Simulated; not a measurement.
# Hf2Ge: what a guessed cell relaxes into, part 2 of 3

Aim: relax a trial structure of Hf2Ge and see where it ends.

DFT PBE, scalar-relativistic, plane waves, PAW. Earlier steps stand in the parts before.

## (3) Coarse relaxation

Contents of input.yaml:

```yaml
crystal:
  lattice:
    - [3.92040983, 0.0, 0.0]
    - [-1.96020492, 3.39517451, 0.0]
    - [0.0, 0.0, 4.68170196]
  atoms:
    - { symbol: Hf, position: [0.33333333, 0.66666667, 0.0] }
    - { symbol: Hf, position: [0.66666667, 0.33333333, 0.0] }
    - { symbol: Ge, position: [0.0, 0.0, 0.5] }
basis:
  ecutwfc: 420
kpoints:
  mp_grid: { grid: [6, 6, 4] }
hamiltonian:
  xc: pbe
scf:
  occupations: { method: gaussian, width: 0.1 }
  lower_state_search: "off"
output:
  forces: true
  stress: true
  eigenvalues: true
relax:
  adjacent_minimum: "off"
  f_tol: 0.04
  max_steps: 70
  cell: { stress_tol: 0.4 }
```

Run with:

```
dft run input.yaml --threads 1 --pin off --max-ram 2560MiB --backend cpu --events-out ev --progress --plain --runs-dir out
```

Standard output:

```text
Warning: RAYON_NUM_THREADS=1 ignored (pool sized by the plan → 1); use --threads N
Engine: dft, x86_64-unknown-linux-gnu
Pseudopotentials: kind: paw
Pseudopotential: Hf, paw, valence charge 26, recommended cutoff 420 eV (normal), Hf.paw
Pseudopotential: Ge, paw, valence charge 14, recommended cutoff 420 eV (normal), Ge.paw
Functional definition: PBE
  parameter kappa = 0.804
  parameter beta = 0.06672455060314922
  exchange = pbe_x(kappa = kappa, mu = beta*pi^2/3)
  correlation = pbe_c(beta = beta)
Crystal: 3 atoms, lattice volume = 62.316 Å³
Basis set: ecut = 420 eV, 1239 PW (Γ), exchange–correlation on 54×54×64 points (8 copies of the dense FFT grid, shifted against one another)
Bands: 40, of which v1, the nominal top of the filled ones, is band 33 counted from 1 (32 counted from 0)
Symmetry: 24 space group operations
Space group: P6/mmm (ITA 191), of the structure as read, at distance tolerance 4.0e-5 Å
k-points: 21 of 144
Non-local potential: Hf, projectors of the file, l = 0: 3, l = 1: 2, l = 2: 2, l = 3: 3
Non-local potential: Ge, projectors of the file, l = 0: 2, l = 1: 2, l = 2: 3, l = 3: 1
PAW form: soft (Blöchl's): semilocal exchange-correlation on the pseudo side does not see the compensation charge
PAW one-centre angular grid: Hf, 590 points (default); XC on 64 Gauss nodes
PAW one-centre angular grid: Ge, 590 points (default); XC on 64 Gauss nodes
Initial density: superposition of atomic densities (neutral atoms: chi_scale 0, normalization atom), corrected by the library's trained network
Initial wavefunctions: pseudopotential atomic-orbital guess
Functional: x = pbe(κ = 0.804, μ = 0.2195149727645171), c = pbe(β = 0.06672455060314922)
SCF iter   1: F=—  HF=-35730.154728 eV  |F-HF|=—  |Δ(HF+E_count)|=         —  Δρ=1.18e-2  dr2=1.36e-1  ethr=1.77e-3  ⟨swp⟩=5.9  Hψ=3260  notcnv=0  defer=1
preconditioner: auto → Kerker (q_TF=auto, 2.755 Å⁻¹)  [metal: Δε(μ)=0.018 eV  Ē_g=18.653 eV  σ=0.100 eV  W_gap=0.10  n_scr=22 (ndim 8)  ℏωp=37.0 eV  f_vac=0.000  D(μ)=7.23/eV (n_scr^D=108)]
SCF iter   2: F=—  HF=-35730.121099 eV  |F-HF|=—  |Δ(HF+E_count)|=   3.36e-2  Δρ=7.08e-3  dr2=3.79e-2  ethr=2.07e-4  ⟨swp⟩=1.5  Hψ=1058  notcnv=0
SCF iter   3: F=—  HF=-35730.120773 eV  |F-HF|=—  |Δ(HF+E_count)|=   3.26e-4  Δρ=2.23e-3  dr2=6.09e-3  ethr=5.75e-5  ⟨swp⟩=2.2  Hψ=1306  notcnv=0
SCF iter   4: F=—  HF=-35730.117578 eV  |F-HF|=—  |Δ(HF+E_count)|=   3.20e-3  Δρ=1.08e-3  dr2=8.39e-4  ethr=9.23e-6  ⟨swp⟩=2.6  Hψ=1505  notcnv=0
SCF iter   5: F=—  HF=-35730.117483 eV  |F-HF|=—  |Δ(HF+E_count)|=   9.46e-5  Δρ=4.51e-4  dr2=1.50e-4  ethr=1.27e-6  ⟨swp⟩=2.0  Hψ=1332  notcnv=0
SCF iter   6: F=—  HF=-35730.117476 eV  |F-HF|=—  |Δ(HF+E_count)|=   6.55e-6  Δρ=1.98e-4  dr2=3.46e-5  ethr=2.27e-7  ⟨swp⟩=2.0  Hψ=1337  notcnv=0
SCF iter   7: F=—  HF=-35730.117442 eV  |F-HF|=—  |Δ(HF+E_count)|=   3.46e-5  Δρ=6.67e-5  dr2=4.79e-6  ethr=5.24e-8  ⟨swp⟩=2.2  Hψ=1495  notcnv=0
SCF iter   8: F=—  HF=-35730.117441 eV  |F-HF|=—  |Δ(HF+E_count)|=   9.63e-7  Δρ=2.17e-5  dr2=3.42e-7  ethr=7.26e-9  ⟨swp⟩=2.1  Hψ=1544  notcnv=0
SCF iter   9: F=-35730.117441 eV  HF=-35730.117441 eV  |F-HF|=5.68e-8  |Δ(HF+E_count)|=   3.60e-8  Δρ=6.00e-6  dr2=4.70e-8  ethr=1.52e-10  ⟨swp⟩=10.5  Hψ=4109  notcnv=0
SCF 1 converged in 9 iterations: F = -35730.117441 eV  dr2 = 4.70e-8
relax step   1: F+E_penalty+E_count = -35730.11744078 eV  Δ(F+E_penalty+E_count) = +0.000e0 eV  max|allowed force component| = 2.714e-16 eV/Å  Δτ_max = 0.0000 Å  P = +24.481 GPa  Ω = 62.316 Å³  (9 SCF iters, dr2 threshold 1.00e-7 eV, accepted)
Crystal: 3 atoms, lattice volume = 66.346 Å³
Basis set: ecut = 420 eV, 1299 PW (Γ), exchange–correlation on 54×54×64 points (8 copies of the dense FFT grid, shifted against one another)
Initial density: handed on by an earlier stage of this run
Initial wavefunctions: those handed on with the density
iter 1 solved again at ethr=8.44e-4 eV; its pass at ethr=3.10e-3 eV (dr2=5.57e-1 eV) is discarded
SCF iter   1: F=—  HF=-35732.007327 eV  |F-HF|=—  |Δ(HF+E_count)|=         —  Δρ=1.62e-2  dr2=5.56e-1  ethr=8.44e-4  ⟨swp⟩=1.1  Hψ=4648  notcnv=0
preconditioner: auto → Kerker (q_TF=auto, 2.726 Å⁻¹)  [metal: Δε(μ)=0.007 eV  Ē_g=18.454 eV  σ=0.100 eV  W_gap=0.04  n_scr=20 (ndim 8)  ℏωp=35.9 eV  f_vac=0.000  D(μ)=6.36/eV (n_scr^D=84)]
SCF iter   2: F=—  HF=-35731.921693 eV  |F-HF|=—  |Δ(HF+E_count)|=   8.56e-2  Δρ=8.50e-3  dr2=1.46e-1  ethr=8.43e-4  ⟨swp⟩=2.0  Hψ=989  notcnv=0
SCF iter   3: F=—  HF=-35731.896781 eV  |F-HF|=—  |Δ(HF+E_count)|=   2.49e-2  Δρ=1.69e-3  dr2=1.73e-3  ethr=2.21e-4  ⟨swp⟩=2.1  Hψ=1434  notcnv=0  defer=7
SCF iter   4: F=—  HF=-35731.894831 eV  |F-HF|=—  |Δ(HF+E_count)|=   1.95e-3  Δρ=1.36e-3  dr2=1.10e-3  ethr=2.62e-6  ⟨swp⟩=3.1  Hψ=1794  notcnv=0  defer=9
SCF iter   5: F=—  HF=-35731.894877 eV  |F-HF|=—  |Δ(HF+E_count)|=   4.53e-5  Δρ=5.06e-4  dr2=2.53e-4  ethr=1.66e-6  ⟨swp⟩=2.0  Hψ=1337  notcnv=0  defer=9
SCF iter   6: F=—  HF=-35731.894831 eV  |F-HF|=—  |Δ(HF+E_count)|=   4.58e-5  Δρ=1.98e-4  dr2=5.99e-5  ethr=3.84e-7  ⟨swp⟩=2.0  Hψ=1282  notcnv=0  defer=9
SCF iter   7: F=—  HF=-35731.894834 eV  |F-HF|=—  |Δ(HF+E_count)|=   3.05e-6  Δρ=1.07e-4  dr2=1.29e-5  ethr=9.08e-8  ⟨swp⟩=2.0  Hψ=1496  notcnv=0  defer=9
SCF iter   8: F=—  HF=-35731.894832 eV  |F-HF|=—  |Δ(HF+E_count)|=   2.39e-6  Δρ=1.82e-5  dr2=4.62e-7  ethr=1.96e-8  ⟨swp⟩=2.0  Hψ=1321  notcnv=0  defer=9
SCF iter   9: F=-35731.894832 eV  HF=-35731.894832 eV  |F-HF|=5.13e-8  |Δ(HF+E_count)|=   3.73e-9  Δρ=9.17e-6  dr2=8.16e-8  ethr=4.55e-10  ⟨swp⟩=9.4  Hψ=4179  notcnv=0
the search or the solves at the SCF's close seem to have found levels that the self-consistency loop had missed (the run counts 1). By its estimate they hold under 1e-12 electrons; where the run keeps them, the occupations were computed again with them
SCF 2 converged in 9 iterations: F = -35731.894832 eV  dr2 = 8.16e-8
relax step   2: F+E_penalty+E_count = -35731.89483159 eV  Δ(F+E_penalty+E_count) = -1.777e0 eV  max|allowed force component| = 3.084e-16 eV/Å  Δτ_max = 0.0000 Å  P = +13.377 GPa  Ω = 66.346 Å³  energy of the carried Pulay correction = -3.992e-3 eV  (9 SCF iters, dr2 threshold 3.00e-7 eV, accepted)
Crystal: 3 atoms, lattice volume = 67.888 Å³
Basis set: ecut = 420 eV, 1317 PW (Γ), exchange–correlation on 54×54×64 points (8 copies of the dense FFT grid, shifted against one another)
iter 1 solved again at ethr=1.26e-4 eV; its pass at ethr=3.10e-3 eV (dr2=8.32e-2 eV) is discarded
SCF iter   1: F=—  HF=-35733.231025 eV  |F-HF|=—  |Δ(HF+E_count)|=         —  Δρ=7.97e-3  dr2=8.32e-2  ethr=1.26e-4  ⟨swp⟩=1.9  Hψ=5234  notcnv=0
preconditioner: auto → Kerker (q_TF=auto, 2.716 Å⁻¹)  [metal: Δε(μ)=0.023 eV  Ē_g=18.311 eV  σ=0.100 eV  W_gap=0.13  n_scr=20 (ndim 8)  ℏωp=35.5 eV  f_vac=0.000  D(μ)=8.25/eV (n_scr^D=108)]
SCF iter   2: F=—  HF=-35733.217371 eV  |F-HF|=—  |Δ(HF+E_count)|=   1.37e-2  Δρ=4.66e-3  dr2=2.67e-2  ethr=1.26e-4  ⟨swp⟩=1.7  Hψ=1112  notcnv=0
SCF iter   3: F=—  HF=-35733.212513 eV  |F-HF|=—  |Δ(HF+E_count)|=   4.86e-3  Δρ=1.02e-3  dr2=4.61e-4  ethr=4.04e-5  ⟨swp⟩=2.9  Hψ=1532  notcnv=0
SCF iter   4: F=—  HF=-35733.212439 eV  |F-HF|=—  |Δ(HF+E_count)|=   7.41e-5  Δρ=5.29e-4  dr2=1.91e-4  ethr=6.99e-7  ⟨swp⟩=3.0  Hψ=1960  notcnv=0
SCF iter   5: F=—  HF=-35733.212414 eV  |F-HF|=—  |Δ(HF+E_count)|=   2.54e-5  Δρ=2.11e-4  dr2=2.97e-5  ethr=2.89e-7  ⟨swp⟩=2.1  Hψ=1498  notcnv=0
SCF iter   6: F=—  HF=-35733.212416 eV  |F-HF|=—  |Δ(HF+E_count)|=   2.22e-6  Δρ=8.86e-5  dr2=5.16e-6  ethr=4.49e-8  ⟨swp⟩=2.0  Hψ=1397  notcnv=0
SCF iter   7: F=—  HF=-35733.212417 eV  |F-HF|=—  |Δ(HF+E_count)|=   1.30e-6  Δρ=3.33e-5  dr2=9.67e-7  ethr=7.82e-9  ⟨swp⟩=2.0  Hψ=1542  notcnv=0
SCF iter   8: F=-35733.212417 eV  HF=-35733.212417 eV  |F-HF|=2.40e-8  |Δ(HF+E_count)|=   4.43e-8  Δρ=7.92e-6  dr2=6.56e-8  ethr=4.55e-10  ⟨swp⟩=7.5  Hψ=4351  notcnv=0
SCF 3 converged in 8 iterations: F = -35733.212417 eV  dr2 = 6.56e-8
relax step   3: F+E_penalty+E_count = -35733.21241707 eV  Δ(F+E_penalty+E_count) = -1.318e0 eV  max|allowed force component| = 1.850e-16 eV/Å  Δτ_max = 0.0000 Å  P = +7.417 GPa  Ω = 67.888 Å³  energy of the carried Pulay correction = -6.114e-3 eV  (8 SCF iters, dr2 threshold 3.00e-7 eV, accepted)
[... from here on, the SCF cycles and remarks between the steps are left out ...]
relax step   4: F+E_penalty+E_count = -35734.20469855 eV  Δ(F+E_penalty+E_count) = -9.923e-1 eV  max|allowed force component| = 2.652e-16 eV/Å  Δτ_max = 0.0000 Å  P = +2.843 GPa  Ω = 67.809 Å³  energy of the carried Pulay correction = -6.919e-3 eV  (8 SCF iters, dr2 threshold 3.00e-7 eV, accepted)
relax step   5: F+E_penalty+E_count = -35734.94750291 eV  Δ(F+E_penalty+E_count) = -7.428e-1 eV  max|allowed force component| = 1.049e-16 eV/Å  Δτ_max = 0.0000 Å  P = +0.616 GPa  Ω = 66.257 Å³  energy of the carried Pulay correction = -6.505e-3 eV  (8 SCF iters, dr2 threshold 3.00e-7 eV, accepted)
relax step   6: F+E_penalty+E_count = -35735.56219069 eV  Δ(F+E_penalty+E_count) = -6.147e-1 eV  max|allowed force component| = 1.665e-16 eV/Å  Δτ_max = 0.0000 Å  P = -0.246 GPa  Ω = 63.962 Å³  energy of the carried Pulay correction = -5.418e-3 eV  (6 SCF iters, dr2 threshold 3.00e-7 eV, accepted)
relax step   7: F+E_penalty+E_count = -35736.05034410 eV  Δ(F+E_penalty+E_count) = -4.882e-1 eV  max|allowed force component| = 5.551e-17 eV/Å  Δτ_max = 0.0000 Å  P = +0.413 GPa  Ω = 61.307 Å³  energy of the carried Pulay correction = -3.922e-3 eV  (8 SCF iters, dr2 threshold 3.00e-7 eV, accepted)
relax step   8: F+E_penalty+E_count = -35736.49734053 eV  Δ(F+E_penalty+E_count) = -4.470e-1 eV  max|allowed force component| = 3.639e-16 eV/Å  Δτ_max = 0.0000 Å  P = +1.554 GPa  Ω = 58.674 Å³  energy of the carried Pulay correction = -2.365e-3 eV  (8 SCF iters, dr2 threshold 3.00e-7 eV, accepted)
relax step   9: F+E_penalty+E_count = -35736.70965196 eV  Δ(F+E_penalty+E_count) = -2.123e-1 eV  max|allowed force component| = 1.974e-16 eV/Å  Δτ_max = 0.0000 Å  P = +3.528 GPa  Ω = 56.262 Å³  energy of the carried Pulay correction = -9.418e-4 eV  (8 SCF iters, dr2 threshold 3.00e-7 eV, accepted)
relax step  10: F+E_penalty+E_count = -35736.72586488 eV  Δ(F+E_penalty+E_count) = -1.621e-2 eV  max|allowed force component| = 1.419e-16 eV/Å  Δτ_max = 0.0000 Å  P = +1.208 GPa  Ω = 57.214 Å³  energy of the carried Pulay correction = -1.872e-3 eV  (6 SCF iters, dr2 threshold 3.00e-7 eV, accepted)
relax step  11: F+E_penalty+E_count = -35736.72784058 eV  Δ(F+E_penalty+E_count) = -1.976e-3 eV  max|allowed force component| = 4.934e-17 eV/Å  Δτ_max = 0.0000 Å  P = -0.241 GPa  Ω = 57.792 Å³  energy of the carried Pulay correction = -2.446e-3 eV  (6 SCF iters, dr2 threshold 3.00e-7 eV, accepted)
relax step  12: F+E_penalty+E_count = -35736.85727968 eV  Δ(F+E_penalty+E_count) = -1.294e-1 eV  max|allowed force component| = 5.551e-17 eV/Å  Δτ_max = 0.0000 Å  P = +2.934 GPa  Ω = 57.792 Å³  stress off target by 4.40e0 GPa  SCF on the basis re-selected at this cell (its energy is not comparable with the rows above)  (9 SCF iters)
relax step  13: F+E_penalty+E_count = -35736.88017371 eV  Δ(F+E_penalty+E_count) = -2.289e-2 eV  max|allowed force component| = 1.049e-16 eV/Å  Δτ_max = 0.0000 Å  P = +1.002 GPa  Ω = 58.858 Å³  energy of the carried Pulay correction = -3.452e-4 eV  (7 SCF iters, dr2 threshold 3.00e-7 eV, accepted)
relax step  14: F+E_penalty+E_count = -35736.88207094 eV  Δ(F+E_penalty+E_count) = -1.897e-3 eV  max|allowed force component| = 7.401e-17 eV/Å  Δτ_max = 0.0000 Å  P = -0.026 GPa  Ω = 59.488 Å³  energy of the carried Pulay correction = -5.343e-4 eV  (6 SCF iters, dr2 threshold 3.00e-7 eV, accepted)
Basis set: ecut = 420 eV, 1155 PW (Γ), exchange–correlation on 72×72×40 points (8 copies of the dense FFT grid, shifted against one another)
iter 1 solved again at ethr=1.14e-8 eV; its pass at ethr=3.10e-3 eV (dr2=7.54e-6 eV) is discarded
SCF iter   1: F=—  HF=-35736.881983 eV  |F-HF|=—  |Δ(HF+E_count)|=         —  Δρ=5.83e-4  dr2=4.35e-6  ethr=1.14e-8  ⟨swp⟩=3.2  Hψ=5118  notcnv=0
preconditioner: auto → Resta (q_TF=auto, 2.776 Å⁻¹)  ε∞=5.2  [insulator: Δε(μ)=0.131 eV  Ē_g=18.514 eV  σ=0.100 eV  W_gap=0.57  n_scr=26 (ndim 8)  ℏωp=37.9 eV  f_vac=0.000  D(μ)=2.18/eV (n_scr^D=8)  ε∞_Penn≈5.2]
SCF iter   2: F=—  HF=-35736.882436 eV  |F-HF|=—  |Δ(HF+E_count)|=   4.53e-4  Δρ=2.96e-4  dr2=1.20e-6  ethr=6.60e-9  ⟨swp⟩=2.0  Hψ=1134  notcnv=0
SCF iter   3: F=—  HF=-35736.882568 eV  |F-HF|=—  |Δ(HF+E_count)|=   1.32e-4  Δρ=6.85e-5  dr2=9.45e-8  ethr=1.81e-9  ⟨swp⟩=2.0  Hψ=1274  notcnv=0
SCF iter   4: F=-35736.882576 eV  HF=-35736.882576 eV  |F-HF|=1.16e-10  |Δ(HF+E_count)|=   7.28e-6  Δρ=1.43e-6  dr2=5.84e-10  ethr=2.91e-12  ⟨swp⟩=4.1  Hψ=4219  notcnv=0
SCF 15 converged in 4 iterations: F = -35736.882576 eV  dr2 = 5.84e-10
relax step  15: F+E_penalty+E_count = -35736.88257566 eV  Δ(F+E_penalty+E_count) = -5.047e-4 eV  max|allowed force component| = 1.110e-16 eV/Å  Δτ_max = 0.0000 Å  P = -0.029 GPa  Ω = 59.488 Å³  stress off target by 5.02e-2 GPa  SCF on the basis re-selected at this cell (its energy is not comparable with the rows above)  (4 SCF iters)
basis re-selected at this cell: Δ(F+E_penalty+E_count) = -5.047e-4 eV, ΔP = -0.004 GPa vs the last step (what re-selecting the basis moved, of the pressure what is left beyond the Pulay correction that the steps carried, after the strain that the cell walked since its last selection, with what the two solves' SCF thresholds leave and, on support functions, any second-order correction that the steps lacked; it is no measure of the basis error at this ecutwfc). The dense FFT grid was sized anew with the basis: this SCF ran on 36×36×20 points, the steps before it on 32×32×20, so part of this shift can come from that change (see relax.cell in the input reference). This SCF's stress stands 5.02e-2 GPa from its target on what of the cell is left free (relax.cell.stress_tol is 4.00e-1 GPa) and its largest allowed force component is 1.11e-16 eV/Å (relax.f_tol is 4.00e-2 eV/Å): within both
SCF converged after 4 iterations
Free energy (F): -35736.882576 eV
Harris-Foulkes:  -35736.882576 eV  (|F-HF|=1.16e-10)
Internal energy: -35736.871665 eV  (E = F + TS)
E sigma→0 (E₀):  -35736.877120 eV
Entropy (-TS):   -0.010911 eV (-3.637 meV/atom)
Fermi energy:    18.631326 eV
--- Per-component energies (eV) ---
  E_band       = 2.094089
  E_kinetic    = 966.886847
  E_local      = -12432.630412  (includes V_loc(G=0)·N_el)
  E_nonlocal   = -2070.158918
  E_hartree    = 5804.611844
  E_xc         = -677.425688
  E_vxc        = -599.491401  (∫ρ·V_xc dr)
  E_paw        = -15876.914433  (= ΣΔE_a)
  E_vpaw       = 2528.263877  (= ΣTr[D̂ρ^β])
  E_aug_tail   = 0.000308  (compensation charges beyond the density's cutoff)
  E_ewald      = -11451.241213
  E_smearing   = -0.010911  (= −TS)
  E_closure    = 0.000000  (closes the sum)
  Σ components = -35736.882576   (vs F -35736.882576, Δ=0.00e0)
--- Forces (eV/Å), atoms counted from 1 ---
  atom   1  Hf     0.00000000    -0.00000000     0.00000000
  atom   2  Hf     0.00000000     0.00000000    -0.00000000
  atom   3  Ge    -0.00000000     0.00000000     0.00000000
  max |Σ_I F_I| component: 6.48e-17 eV/Å
--- Stress (GPa, compression-positive) ---
       -0.050203       0.000000       0.000000
        0.000000      -0.050203      -0.000000
        0.000000      -0.000000       0.012502
  P = ⅓ Tr σ = -0.0293 GPa (-0.293 kbar)
--- Band table (eV; the first three rows and the last of 21) ---
  k-point 0: bands = ["-43.1858", "-43.0402", "-12.3175", "-12.3175", "-11.4859", "-11.4620", "-11.4620", "-11.2952", "-6.1250", "-6.0376", "-6.0376", "-6.0091", "-6.0091", "6.8396", "6.8664", "6.8751", "6.8751", "6.9158", "6.9158", "6.9203", "6.9203", "6.9348", "6.9348", "6.9489", "6.9850", "6.9851", "6.9990", "7.8088", "15.2181", "15.2181", "15.7526", "17.6404", "18.6066", "19.0023", "19.0023", "21.9095", "21.9095", "23.7709", "23.7709", "24.2094"]
  k-point 1: bands = ["-43.1572", "-43.0131", "-12.2593", "-12.2593", "-11.9561", "-11.7193", "-11.4185", "-11.4185", "-6.0699", "-6.0565", "-6.0565", "-6.0087", "-6.0087", "6.8497", "6.8684", "6.8997", "6.8998", "6.8998", "6.9098", "6.9098", "6.9221", "6.9221", "6.9466", "6.9466", "6.9522", "6.9854", "6.9858", "8.9864", "15.9916", "15.9916", "16.9525", "17.7822", "17.7822", "18.1992", "20.5862", "20.5862", "20.5939", "21.4404", "21.4404", "21.6349"]
  k-point 2: bands = ["-43.1285", "-42.9858", "-12.3954", "-12.2002", "-12.2002", "-12.1196", "-11.3745", "-11.3745", "-6.0754", "-6.0754", "-6.0149", "-6.0084", "-6.0084", "6.8555", "6.8589", "6.8704", "6.8948", "6.8948", "6.9112", "6.9112", "6.9156", "6.9365", "6.9365", "6.9729", "6.9729", "6.9858", "6.9865", "11.6559", "13.0815", "16.5472", "16.5472", "17.3910", "17.3910", "19.1898", "19.1898", "20.6536", "20.6536", "21.0797", "22.2799", "24.9422"]
  k-point 20: bands = ["-43.0575", "-43.0575", "-12.3086", "-12.2580", "-12.2580", "-11.7957", "-11.7957", "-11.2544", "-6.0758", "-6.0758", "-6.0158", "-6.0066", "-6.0066", "6.8665", "6.8752", "6.8752", "6.9096", "6.9096", "6.9206", "6.9206", "6.9230", "6.9230", "6.9305", "6.9406", "6.9706", "6.9706", "6.9798", "11.2394", "14.3211", "15.6772", "15.6772", "18.1618", "18.1618", "18.2903", "19.6323", "21.2523", "21.2523", "21.7956", "23.0417", "23.0417"]
--- Relaxed structure (13 steps of the walk, 13 accepted, 2 SCFs on fresh bases) ---
  F+E_penalty+E_count = -35736.88257566 eV   max|allowed force component| = 1.110e-16 eV/Å   (the final SCF, on the basis selected at the relaxed cell)
  cell:  # Å, volume = 59.4883 Å³
    - [4.84463695071536, 3.5672959164454787e-9, 7.430966623817694e-27]
    - [-2.4223184784470493, 4.195578669648633, 8.739728563207735e-18]
    - [1.9710481351868054e-33, 1.2051458405175545e-17, 2.9267027441648414]
  atoms:
    - { symbol: Hf, position: [0.33333333333333337, 0.6666666666666666, 3.851859888774472e-34] }
    - { symbol: Hf, position: [0.6666666666666667, 0.3333333333333333, -5.7777898331617076e-34] }
    - { symbol: Ge, position: [2.8888949165808538e-34, -1.925929944387236e-34, 0.5] }
```

Run time: 1.9 min. Hardware: 1 thread of AMD EPYC (Zen 3), shared host; peak memory 0.4 GiB.

Step by step:

```
step  energy from step 1 (eV/cell)  largest force component (eV/Å)  pressure (GPa)  volume (Å³)
   1                        0.0000                          0.0000           24.48        62.32
   2                       -1.7774                          0.0000           13.38        66.35
   3                       -3.0950                          0.0000            7.42        67.89
   4                       -4.0873                          0.0000            2.84        67.81
   5                       -4.8301                          0.0000            0.62        66.26
   6                       -5.4447                          0.0000           -0.25        63.96
   7                       -5.9329                          0.0000            0.41        61.31
   8                       -6.3799                          0.0000            1.55        58.67
   9                       -6.5922                          0.0000            3.53        56.26
  10                       -6.6084                          0.0000            1.21        57.21
  11                       -6.6104                          0.0000           -0.24        57.79
  12                       -6.7398                          0.0000            2.93        57.79
  13                       -6.7627                          0.0000            1.00        58.86
  14                       -6.7646                          0.0000           -0.03        59.49
  15                       -6.7651                          0.0000           -0.03        59.49
```

Step 1 is the start. Steps 12, 15 each repeat the geometry before them on a plane-wave basis chosen anew, so the energy can jump there without any move.

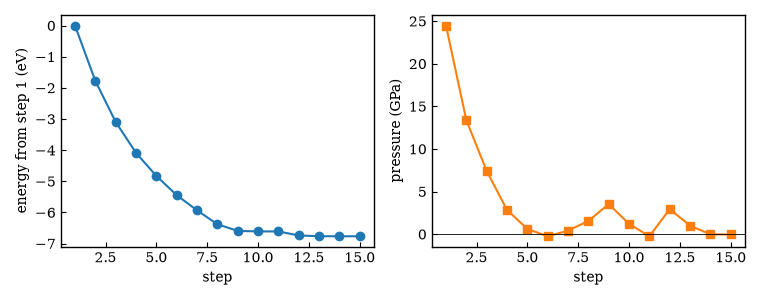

Energy and pressure along the relaxation.

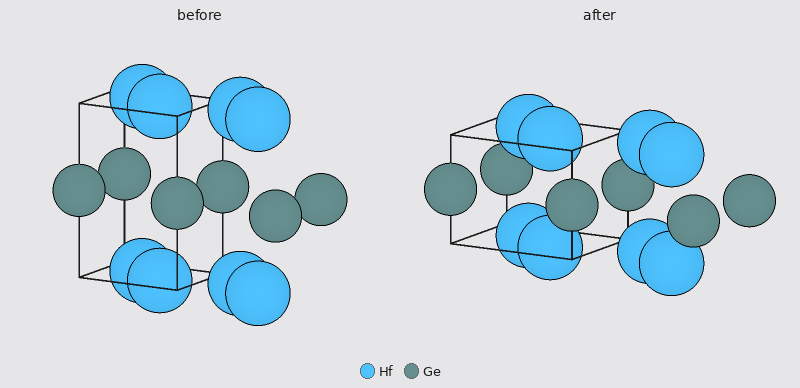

Before and after, at one scale.

|  | before | after | change |
| --- | --- | --- | --- |
| a (Å) | 3.920 | 4.845 | +23.6 % |
| b (Å) | 3.920 | 4.845 | +23.6 % |
| c (Å) | 4.682 | 2.927 | -37.5 % |
| volume (Å³/atom) | 20.77 | 19.83 | -4.5 % |
| shortest distance (Å) | 2.263 | 2.797 | +23.6 % |
| space group (0.01 Å) | P6/mmm | P6/mmm | same |

The run keeps the 24 symmetry operations of the start, so it could not have lowered the symmetry.

(Part 2 of 3 ends here.)
